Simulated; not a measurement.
Molecular dynamics of CH7FSn (part 1 of 3)

CH7FSn, computed with RHF/def2-SVP.

It belongs to a series of runs on one base structure; here: dynamics from the highest image of the converged band. Figures and captions count atoms from 1; the log counts them from 0 in places.

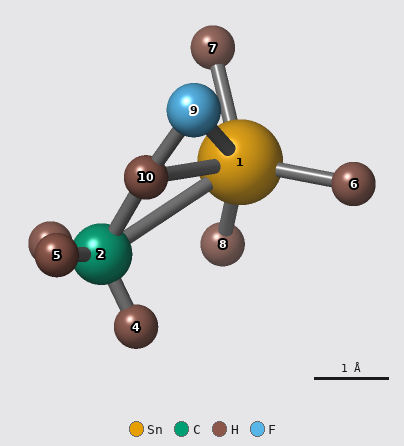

*The structure as given in the input (ball-and-stick view, seen at a tilt; atoms are numbered from 1 in the order of the input). Sticks mark near contacts.*

Bond lengths as drawn: C–H 1.09 to 1.36 Å, C–Sn 2.48 Å, F–H 1.18 Å, F–Sn 2.24 Å and H–Sn 1.70 to 2.11 Å.

Input:
```yaml
crystal:
  periodic: [false, false, false]
  atoms:
    - { symbol: Sn, position_ang: [0.19858, 0.207203, -0.061752] }
    - { symbol: C, position_ang: [0.016562, 0.052365, 2.408155] }
    - { symbol: H, position_ang: [-1.06503, -0.084001, 2.422785] }
    - { symbol: H, position_ang: [0.507944, -0.917643, 2.487752] }
    - { symbol: H, position_ang: [0.276405, 0.613338, 3.313066] }
    - { symbol: H, position_ang: [1.747188, -0.044667, -0.704259] }
    - { symbol: H, position_ang: [-0.834086, 1.326118, -0.807434] }
    - { symbol: H, position_ang: [-0.608686, -1.312655, -0.020021] }
    - { symbol: F, position_ang: [1.067303, 1.927019, 1.088417] }
    - { symbol: H, position_ang: [0.60482, 1.112124, 1.79839] }
basis:
  gaussian: { orbitals: def2-SVP }
hamiltonian:
  xc: hf
md:
  timestep: 0.5
  n_steps: 200
  ensemble: nve
  temperature: 300.0
  initial_velocities: maxwell_boltzmann
  seed: 5913
```

Launch command:
```bash
dft run input.yaml --threads 1 --pin off --max-ram 2048MiB --backend cpu --events-out ev --progress --plain --runs-dir out
```

The program's output:
```
Engine: dft, aarch64-unknown-linux-gnu
Functional definition: HF
  exchange = exact_x
  correlation = 0
1058 factors; integrals over basis functions are off by at most 3.6e-4 eV
mean field evaluation 1: about -9644.3997 eV, gradient 3.1e1 eV
mean field evaluation 2: about -9644.4830 eV, gradient 3.1e1 eV
mean field evaluation 4: about -9646.6901 eV, gradient 2.7e0 eV
mean field evaluation 8: about -9646.7185 eV, gradient 1.3e-4 eV
mean field -9646.71854602 eV, -354.5103677855 hartree, gradient 3.6e-5 eV, S^2 0.000000; 0 other end points of the search recorded, 0 dependent functions left out
the calculation of the forces begins
reference -9646.71854602 eV, -354.5103677855 hartree; 22, 22 occupied and 67, 67 virtual orbitals, 1058 factors
md step     0: t =     0.00 fs  T =   300.0 K  F+E_penalty+E_count = -9646.71854602 eV  E_kin = 0.310224 eV  conserved = -9646.40832202 eV  (34 SCF iters)
these checks for a lower state are left out or cut short: starts, cluster_reference, orbital_swaps, neighbouring_geometries, increment
1058 factors; integrals over basis functions are off by at most 3.5e-4 eV
mean field evaluation 16: about -9646.7122 eV, gradient 6.7e-3 eV
mean field -9646.71217862 eV, -354.5101337880 hartree, gradient 8.5e-5 eV, S^2 0.000000; 0 other end points of the search recorded, 0 dependent functions left out
the calculation of the forces begins
reference -9646.71217862 eV, -354.5101337880 hartree; 22, 22 occupied and 67, 67 virtual orbitals, 1058 factors
md step     1: t =     0.50 fs  T =   293.9 K  F+E_penalty+E_count = -9646.71217862 eV  E_kin = 0.303936 eV  conserved = -9646.40824241 eV  (34 SCF iters)
[... from here on the SCF iterations and repeated set-up lines of each step are left out, up to the last step ...]
md step     2: t =     1.00 fs  T =   277.1 K  F+E_penalty+E_count = -9646.69454865 eV  E_kin = 0.286591 eV  conserved = -9646.40795795 eV  (34 SCF iters)
md step     3: t =     1.50 fs  T =   254.0 K  F+E_penalty+E_count = -9646.67018694 eV  E_kin = 0.262634 eV  conserved = -9646.40755308 eV  (33 SCF iters)
md step     4: t =     2.00 fs  T =   230.4 K  F+E_penalty+E_count = -9646.64542829 eV  E_kin = 0.238250 eV  conserved = -9646.40717782 eV  (34 SCF iters)
md step     5: t =     2.50 fs  T =   211.9 K  F+E_penalty+E_count = -9646.62610378 eV  E_kin = 0.219127 eV  conserved = -9646.40697724 eV  (33 SCF iters)
md step     6: t =     3.00 fs  T =   201.5 K  F+E_penalty+E_count = -9646.61534302 eV  E_kin = 0.208335 eV  conserved = -9646.40700822 eV  (33 SCF iters)
md step     7: t =     3.50 fs  T =   198.7 K  F+E_penalty+E_count = -9646.61271250 eV  E_kin = 0.205504 eV  conserved = -9646.40720851 eV  (33 SCF iters)
md step     8: t =     4.00 fs  T =   200.9 K  F+E_penalty+E_count = -9646.61514126 eV  E_kin = 0.207698 eV  conserved = -9646.40744370 eV  (34 SCF iters)
md step     9: t =     4.50 fs  T =   204.4 K  F+E_penalty+E_count = -9646.61895226 eV  E_kin = 0.211361 eV  conserved = -9646.40759099 eV  (35 SCF iters)
md step    10: t =     5.00 fs  T =   207.1 K  F+E_penalty+E_count = -9646.62176943 eV  E_kin = 0.214173 eV  conserved = -9646.40759669 eV  (34 SCF iters)
md step    11: t =     5.50 fs  T =   208.8 K  F+E_penalty+E_count = -9646.62341626 eV  E_kin = 0.215934 eV  conserved = -9646.40748270 eV  (34 SCF iters)
md step    12: t =     6.00 fs  T =   211.1 K  F+E_penalty+E_count = -9646.62565688 eV  E_kin = 0.218337 eV  conserved = -9646.40732019 eV  (34 SCF iters)
md step    13: t =     6.50 fs  T =   216.6 K  F+E_penalty+E_count = -9646.63115055 eV  E_kin = 0.223954 eV  conserved = -9646.40719615 eV  (35 SCF iters)
md step    14: t =     7.00 fs  T =   227.2 K  F+E_penalty+E_count = -9646.64213120 eV  E_kin = 0.234946 eV  conserved = -9646.40718541 eV  (33 SCF iters)
md step    15: t =     7.50 fs  T =   243.6 K  F+E_penalty+E_count = -9646.65926540 eV  E_kin = 0.251941 eV  conserved = -9646.40732439 eV  (33 SCF iters)
md step    16: t =     8.00 fs  T =   264.5 K  F+E_penalty+E_count = -9646.68110692 eV  E_kin = 0.273525 eV  conserved = -9646.40758176 eV  (33 SCF iters)
md step    17: t =     8.50 fs  T =   287.0 K  F+E_penalty+E_count = -9646.70457694 eV  E_kin = 0.296738 eV  conserved = -9646.40783912 eV  (33 SCF iters)
md step    18: t =     9.00 fs  T =   308.3 K  F+E_penalty+E_count = -9646.72669205 eV  E_kin = 0.318766 eV  conserved = -9646.40792592 eV  (33 SCF iters)
md step    19: t =     9.50 fs  T =   328.0 K  F+E_penalty+E_count = -9646.74693235 eV  E_kin = 0.339182 eV  conserved = -9646.40775000 eV  (33 SCF iters)
md step    20: t =    10.00 fs  T =   349.0 K  F+E_penalty+E_count = -9646.76834871 eV  E_kin = 0.360899 eV  conserved = -9646.40745010 eV  (34 SCF iters)
md step    21: t =    10.50 fs  T =   375.3 K  F+E_penalty+E_count = -9646.79540721 eV  E_kin = 0.388058 eV  conserved = -9646.40734948 eV  (33 SCF iters)
md step    22: t =    11.00 fs  T =   407.9 K  F+E_penalty+E_count = -9646.82946826 eV  E_kin = 0.421839 eV  conserved = -9646.40762909 eV  (32 SCF iters)
md step    23: t =    11.50 fs  T =   443.2 K  F+E_penalty+E_count = -9646.86642098 eV  E_kin = 0.458330 eV  conserved = -9646.40809054 eV  (33 SCF iters)
md step    24: t =    12.00 fs  T =   475.0 K  F+E_penalty+E_count = -9646.89957477 eV  E_kin = 0.491212 eV  conserved = -9646.40836283 eV  (32 SCF iters)
md step    25: t =    12.50 fs  T =   499.7 K  F+E_penalty+E_count = -9646.92496884 eV  E_kin = 0.516690 eV  conserved = -9646.40827874 eV  (32 SCF iters)
md step    26: t =    13.00 fs  T =   518.3 K  F+E_penalty+E_count = -9646.94390321 eV  E_kin = 0.535942 eV  conserved = -9646.40796130 eV  (32 SCF iters)
md step    27: t =    13.50 fs  T =   535.4 K  F+E_penalty+E_count = -9646.96130690 eV  E_kin = 0.553679 eV  conserved = -9646.40762822 eV  (32 SCF iters)
md step    28: t =    14.00 fs  T =   556.2 K  F+E_penalty+E_count = -9646.98254227 eV  E_kin = 0.575129 eV  conserved = -9646.40741322 eV  (33 SCF iters)
md step    29: t =    14.50 fs  T =   584.0 K  F+E_penalty+E_count = -9647.01126156 eV  E_kin = 0.603915 eV  conserved = -9646.40734646 eV  (33 SCF iters)
md step    30: t =    15.00 fs  T =   620.2 K  F+E_penalty+E_count = -9647.04875148 eV  E_kin = 0.641320 eV  conserved = -9646.40743131 eV  (33 SCF iters)
md step    31: t =    15.50 fs  T =   663.5 K  F+E_penalty+E_count = -9647.09377508 eV  E_kin = 0.686077 eV  conserved = -9646.40769851 eV  (33 SCF iters)
md step    32: t =    16.00 fs  T =   709.8 K  F+E_penalty+E_count = -9647.14216987 eV  E_kin = 0.733993 eV  conserved = -9646.40817696 eV  (32 SCF iters)
md step    33: t =    16.50 fs  T =   752.2 K  F+E_penalty+E_count = -9647.18666157 eV  E_kin = 0.777878 eV  conserved = -9646.40878314 eV  (32 SCF iters)
md step    34: t =    17.00 fs  T =   782.6 K  F+E_penalty+E_count = -9647.21850802 eV  E_kin = 0.809309 eV  conserved = -9646.40919900 eV  (33 SCF iters)
md step    35: t =    17.50 fs  T =   796.5 K  F+E_penalty+E_count = -9647.23255344 eV  E_kin = 0.823627 eV  conserved = -9646.40892691 eV  (32 SCF iters)
md step    36: t =    18.00 fs  T =   799.4 K  F+E_penalty+E_count = -9647.23435256 eV  E_kin = 0.826592 eV  conserved = -9646.40776018 eV  (32 SCF iters)
md step    37: t =    18.50 fs  T =   808.3 K  F+E_penalty+E_count = -9647.24222192 eV  E_kin = 0.835810 eV  conserved = -9646.40641229 eV  (31 SCF iters)
md step    38: t =    19.00 fs  T =   841.2 K  F+E_penalty+E_count = -9647.27606760 eV  E_kin = 0.869878 eV  conserved = -9646.40618913 eV  (31 SCF iters)
md step    39: t =    19.50 fs  T =   900.7 K  F+E_penalty+E_count = -9647.33882394 eV  E_kin = 0.931353 eV  conserved = -9646.40747057 eV  (31 SCF iters)
md step    40: t =    20.00 fs  T =   969.2 K  F+E_penalty+E_count = -9647.41133221 eV  E_kin = 1.002184 eV  conserved = -9646.40914772 eV  (31 SCF iters)
md step    41: t =    20.50 fs  T =  1023.2 K  F+E_penalty+E_count = -9647.46804709 eV  E_kin = 1.058072 eV  conserved = -9646.40997498 eV  (30 SCF iters)
md step    42: t =    21.00 fs  T =  1050.0 K  F+E_penalty+E_count = -9647.49547193 eV  E_kin = 1.085790 eV  conserved = -9646.40968194 eV  (34 SCF iters)
md step    43: t =    21.50 fs  T =  1052.6 K  F+E_penalty+E_count = -9647.49715315 eV  E_kin = 1.088429 eV  conserved = -9646.40872440 eV  (31 SCF iters)
md step    44: t =    22.00 fs  T =  1044.2 K  F+E_penalty+E_count = -9647.48743081 eV  E_kin = 1.079766 eV  conserved = -9646.40766523 eV  (31 SCF iters)
md step    45: t =    22.50 fs  T =  1040.3 K  F+E_penalty+E_count = -9647.48269907 eV  E_kin = 1.075782 eV  conserved = -9646.40691676 eV  (32 SCF iters)
md step    46: t =    23.00 fs  T =  1052.0 K  F+E_penalty+E_count = -9647.49461248 eV  E_kin = 1.087875 eV  conserved = -9646.40673702 eV  (32 SCF iters)
md step    47: t =    23.50 fs  T =  1081.7 K  F+E_penalty+E_count = -9647.52583914 eV  E_kin = 1.118613 eV  conserved = -9646.40722648 eV  (32 SCF iters)
md step    48: t =    24.00 fs  T =  1122.1 K  F+E_penalty+E_count = -9647.56860606 eV  E_kin = 1.160361 eV  conserved = -9646.40824552 eV  (31 SCF iters)
md step    49: t =    24.50 fs  T =  1158.4 K  F+E_penalty+E_count = -9647.60723852 eV  E_kin = 1.197922 eV  conserved = -9646.40931658 eV  (31 SCF iters)
md step    50: t =    25.00 fs  T =  1176.1 K  F+E_penalty+E_count = -9647.62588451 eV  E_kin = 1.216194 eV  conserved = -9646.40969081 eV  (31 SCF iters)
md step    51: t =    25.50 fs  T =  1171.1 K  F+E_penalty+E_count = -9647.61981054 eV  E_kin = 1.210972 eV  conserved = -9646.40883827 eV  (31 SCF iters)
md step    52: t =    26.00 fs  T =  1155.9 K  F+E_penalty+E_count = -9647.60249253 eV  E_kin = 1.195252 eV  conserved = -9646.40724040 eV  (30 SCF iters)
md step    53: t =    26.50 fs  T =  1152.1 K  F+E_penalty+E_count = -9647.59766685 eV  E_kin = 1.191314 eV  conserved = -9646.40635273 eV  (31 SCF iters)
md step    54: t =    27.00 fs  T =  1171.4 K  F+E_penalty+E_count = -9647.61837835 eV  E_kin = 1.211371 eV  conserved = -9646.40700725 eV  (31 SCF iters)
md step    55: t =    27.50 fs  T =  1205.9 K  F+E_penalty+E_count = -9647.65536688 eV  E_kin = 1.247032 eV  conserved = -9646.40833481 eV  (31 SCF iters)
md step    56: t =    28.00 fs  T =  1237.9 K  F+E_penalty+E_count = -9647.68908165 eV  E_kin = 1.280087 eV  conserved = -9646.40899510 eV  (31 SCF iters)
md step    57: t =    28.50 fs  T =  1257.6 K  F+E_penalty+E_count = -9647.70905586 eV  E_kin = 1.300426 eV  conserved = -9646.40862998 eV  (31 SCF iters)
md step    58: t =    29.00 fs  T =  1269.1 K  F+E_penalty+E_count = -9647.72010426 eV  E_kin = 1.312356 eV  conserved = -9646.40774854 eV  (31 SCF iters)
md step    59: t =    29.50 fs  T =  1284.7 K  F+E_penalty+E_count = -9647.73544200 eV  E_kin = 1.328468 eV  conserved = -9646.40697395 eV  (31 SCF iters)
md step    60: t =    30.00 fs  T =  1315.7 K  F+E_penalty+E_count = -9647.76716019 eV  E_kin = 1.360493 eV  conserved = -9646.40666714 eV  (33 SCF iters)
md step    61: t =    30.50 fs  T =  1366.7 K  F+E_penalty+E_count = -9647.82022042 eV  E_kin = 1.413292 eV  conserved = -9646.40692866 eV  (33 SCF iters)
md step    62: t =    31.00 fs  T =  1434.0 K  F+E_penalty+E_count = -9647.89054907 eV  E_kin = 1.482862 eV  conserved = -9646.40768657 eV  (32 SCF iters)
md step    63: t =    31.50 fs  T =  1506.1 K  F+E_penalty+E_count = -9647.96614816 eV  E_kin = 1.557429 eV  conserved = -9646.40871954 eV  (32 SCF iters)
md step    64: t =    32.00 fs  T =  1567.8 K  F+E_penalty+E_count = -9648.03085990 eV  E_kin = 1.621250 eV  conserved = -9646.40961001 eV  (34 SCF iters)
md step    65: t =    32.50 fs  T =  1606.7 K  F+E_penalty+E_count = -9648.07123293 eV  E_kin = 1.661468 eV  conserved = -9646.40976535 eV  (31 SCF iters)
md step    66: t =    33.00 fs  T =  1621.5 K  F+E_penalty+E_count = -9648.08556993 eV  E_kin = 1.676785 eV  conserved = -9646.40878500 eV  (35 SCF iters)
md step    67: t =    33.50 fs  T =  1626.5 K  F+E_penalty+E_count = -9648.08914908 eV  E_kin = 1.681976 eV  conserved = -9646.40717308 eV  (36 SCF iters)
md step    68: t =    34.00 fs  T =  1643.4 K  F+E_penalty+E_count = -9648.10583897 eV  E_kin = 1.699451 eV  conserved = -9646.40638755 eV  (35 SCF iters)
md step    69: t =    34.50 fs  T =  1682.3 K  F+E_penalty+E_count = -9648.14698616 eV  E_kin = 1.739656 eV  conserved = -9646.40733042 eV  (35 SCF iters)
md step    70: t =    35.00 fs  T =  1730.8 K  F+E_penalty+E_count = -9648.19892648 eV  E_kin = 1.789814 eV  conserved = -9646.40911265 eV  (36 SCF iters)
md step    71: t =    35.50 fs  T =  1765.1 K  F+E_penalty+E_count = -9648.23542054 eV  E_kin = 1.825235 eV  conserved = -9646.41018510 eV  (31 SCF iters)
md step    72: t =    36.00 fs  T =  1769.7 K  F+E_penalty+E_count = -9648.24000056 eV  E_kin = 1.830025 eV  conserved = -9646.40997585 eV  (32 SCF iters)
md step    73: t =    36.50 fs  T =  1746.8 K  F+E_penalty+E_count = -9648.21530989 eV  E_kin = 1.806379 eV  conserved = -9646.40893060 eV  (32 SCF iters)
md step    74: t =    37.00 fs  T =  1711.2 K  F+E_penalty+E_count = -9648.17725628 eV  E_kin = 1.769510 eV  conserved = -9646.40774608 eV  (31 SCF iters)
md step    75: t =    37.50 fs  T =  1680.3 K  F+E_penalty+E_count = -9648.14448102 eV  E_kin = 1.737586 eV  conserved = -9646.40689457 eV  (33 SCF iters)
md step    76: t =    38.00 fs  T =  1667.0 K  F+E_penalty+E_count = -9648.13045797 eV  E_kin = 1.723822 eV  conserved = -9646.40663631 eV  (32 SCF iters)
md step    77: t =    38.50 fs  T =  1675.2 K  F+E_penalty+E_count = -9648.13929867 eV  E_kin = 1.732283 eV  conserved = -9646.40701569 eV  (33 SCF iters)
md step    78: t =    39.00 fs  T =  1699.0 K  F+E_penalty+E_count = -9648.16481552 eV  E_kin = 1.756886 eV  conserved = -9646.40792968 eV  (33 SCF iters)
md step    79: t =    39.50 fs  T =  1724.8 K  F+E_penalty+E_count = -9648.19261005 eV  E_kin = 1.783616 eV  conserved = -9646.40899427 eV  (31 SCF iters)
md step    80: t =    40.00 fs  T =  1737.6 K  F+E_penalty+E_count = -9648.20640030 eV  E_kin = 1.796833 eV  conserved = -9646.40956742 eV  (31 SCF iters)
md step    81: t =    40.50 fs  T =  1730.1 K  F+E_penalty+E_count = -9648.19806308 eV  E_kin = 1.789041 eV  conserved = -9646.40902192 eV  (30 SCF iters)
md step    82: t =    41.00 fs  T =  1710.0 K  F+E_penalty+E_count = -9648.17590523 eV  E_kin = 1.768250 eV  conserved = -9646.40765496 eV  (32 SCF iters)
md step    83: t =    41.50 fs  T =  1695.3 K  F+E_penalty+E_count = -9648.15984027 eV  E_kin = 1.753062 eV  conserved = -9646.40677814 eV  (31 SCF iters)
md step    84: t =    42.00 fs  T =  1697.1 K  F+E_penalty+E_count = -9648.16233492 eV  E_kin = 1.754954 eV  conserved = -9646.40738061 eV  (31 SCF iters)
md step    85: t =    42.50 fs  T =  1707.8 K  F+E_penalty+E_count = -9648.17472841 eV  E_kin = 1.765970 eV  conserved = -9646.40875843 eV  (34 SCF iters)
md step    86: t =    43.00 fs  T =  1709.2 K  F+E_penalty+E_count = -9648.17693121 eV  E_kin = 1.767433 eV  conserved = -9646.40949771 eV  (31 SCF iters)
md step    87: t =    43.50 fs  T =  1690.8 K  F+E_penalty+E_count = -9648.15755809 eV  E_kin = 1.748437 eV  conserved = -9646.40912091 eV  (31 SCF iters)
md step    88: t =    44.00 fs  T =  1657.1 K  F+E_penalty+E_count = -9648.12171568 eV  E_kin = 1.713572 eV  conserved = -9646.40814331 eV  (31 SCF iters)
md step    89: t =    44.50 fs  T =  1621.6 K  F+E_penalty+E_count = -9648.08415482 eV  E_kin = 1.676908 eV  conserved = -9646.40724635 eV  (33 SCF iters)
md step    90: t =    45.00 fs  T =  1597.7 K  F+E_penalty+E_count = -9648.05897016 eV  E_kin = 1.652159 eV  conserved = -9646.40681074 eV  (32 SCF iters)
```

Cost: the run behind this (10 atoms in its input) needed 6.8 min of wall time on one thread of Arm Neoverse V2, with a peak memory of 0.17 GiB. The host was shared with other jobs. The program was a development build.
